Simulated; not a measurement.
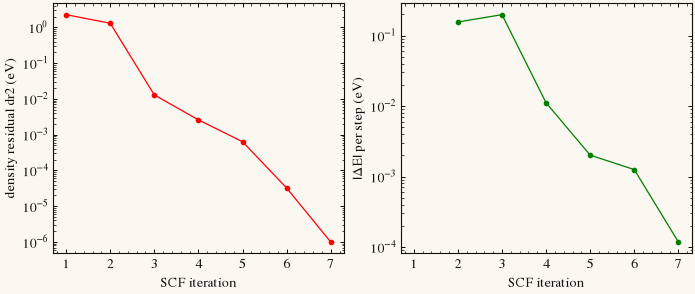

The plot shows the SCF iterations of a calculation: density residual dr2, step-to-step change of the Harris–Foulkes energy.

Ge (8 atoms in the cell), run with an electronic-structure code.

```
crystal:
  lattice:
    - [3.3490563069, -3.9109293433, 0.0]
    - [3.3490563069, 3.9109293433, 0.0]
    - [0.0, 0.0, 6.8131001497]
  atoms:
    - { symbol: Ge, position: [0.3141382653, 0.0473327415, 0.4108357244] }
    - { symbol: Ge, position: [0.4526672585, 0.1858617347, 0.0891642756] }
    - { symbol: Ge, position: [0.0473327415, 0.3141382653, 0.5891642756] }
    - { symbol: Ge, position: [0.1858617347, 0.4526672585, 0.9108357244] }
    - { symbol: Ge, position: [0.9526672585, 0.6858617347, 0.4108357244] }
    - { symbol: Ge, position: [0.6858617347, 0.9526672585, 0.5891642756] }
    - { symbol: Ge, position: [0.8141382653, 0.5473327415, 0.0891642756] }
    - { symbol: Ge, position: [0.5473327415, 0.8141382653, 0.9108357244] }
basis:
  ecutwfc: 420
kpoints:
  mp_grid: { grid: [8, 8, 6] }
hamiltonian:
  xc: pbe
  pseudopotentials: { kind: paw_fr }
  dispersion: d3bjatm
scf:
  occupations: { method: gaussian, width: 0.1 }
output:
  forces: true
  eigenvalues: true
  stress: true
magnetization:
  noncollinear: true
  spin_orbit: true
```

Command:
```bash
dft run input.yaml --threads 4 --pin off --max-ram 8192MiB --backend cpu --events-out ev --progress --plain --runs-dir out
```

### How did this run end?

It did not finish: the time limit cut it off after 7 iterations. The residual goes from 2.3 at the first step to 10⁻⁶ at the last.

Timing: the run behind this (8 atoms in its input) was stopped at its time limit after 1.9 min of wall time on 4 threads of Arm Neoverse V1, with a peak memory of 3.3 GiB. The host was shared with other jobs. The program was a development build.
